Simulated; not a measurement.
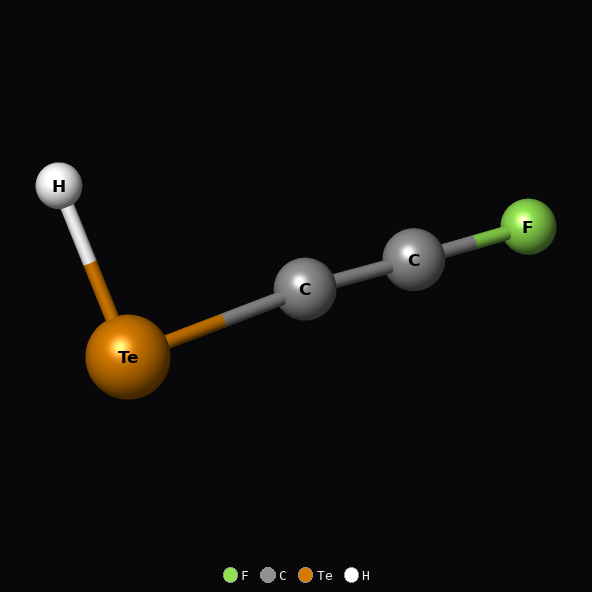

Harmonic vibrations computed with RKS PBE0-D4/def2-TZVP, core potentials on Te at a stationary point of the same level.

Q: Minimum or transition state?

A: A minimum: no imaginary frequency, and the lowest mode lies at 141 cm⁻¹.

Q: How many vibrational modes are there, and where do they lie?

A: 9 modes: 141, 173, 366, 382, 440, 716, 1194, 2141, 2382 cm⁻¹.

Cost: the PBE0-D4/def2-TZVP vibrational analysis behind this (5 atoms in its input) took 65 s of wall time on 2 threads of Arm Neoverse V1. The host was shared, so the time is rough. The program was a development build.
